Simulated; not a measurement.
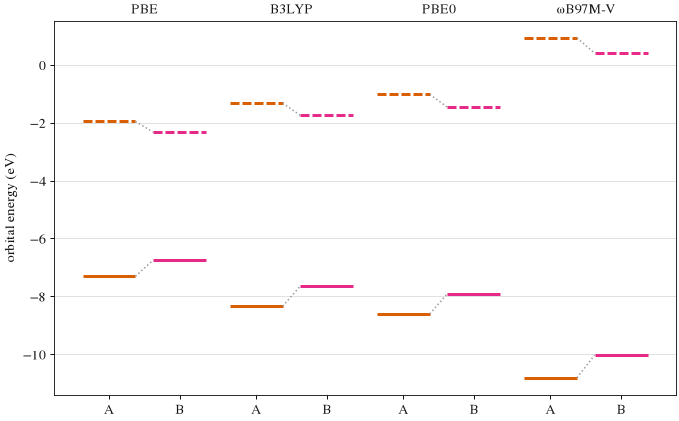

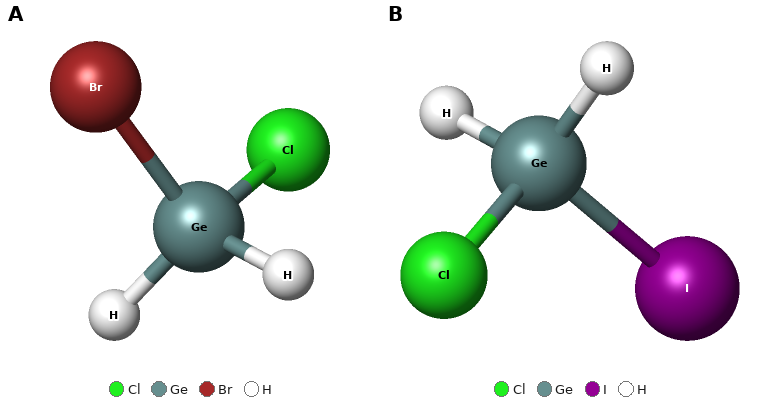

One change: A, GeH₂BrCl (SMILES [Cl][GeH2][Br]), becomes B, GeH₂ICl (SMILES [Cl][GeH2][I]). Br on Ge is replaced by I. HOMO (solid) and LUMO (dashed) computed in def2-TZVPP at PBE0-D4/def2-TZVP geometries, both minima by their frequencies, gas phase. Empty levels above zero depend strongly on the basis.

What does the change do to HOMO and LUMO?

PBE: the HOMO rises by 0.56 eV, the LUMO falls by 0.37 eV, and the separation goes from 5.35 to 4.42 eV. B3LYP: the HOMO rises by 0.69 eV, the LUMO falls by 0.42 eV, and the separation goes from 7.01 to 5.90 eV. PBE0: the HOMO rises by 0.70 eV, the LUMO falls by 0.45 eV, and the separation goes from 7.58 to 6.43 eV. ωB97M-V: the HOMO rises by 0.78 eV, the LUMO falls by 0.53 eV, and the separation goes from 11.74 to 10.43 eV.

Do the functionals agree on the effect?

They agree on the direction for both levels; the HOMO shift lies between 0.56 and 0.78 eV and the LUMO shift between −0.53 and −0.37 eV, while the separations themselves differ by up to 6.4 eV between functionals.

Note: core potentials past krypton; spin-orbit coupling is left out, and with I it can shift these values.
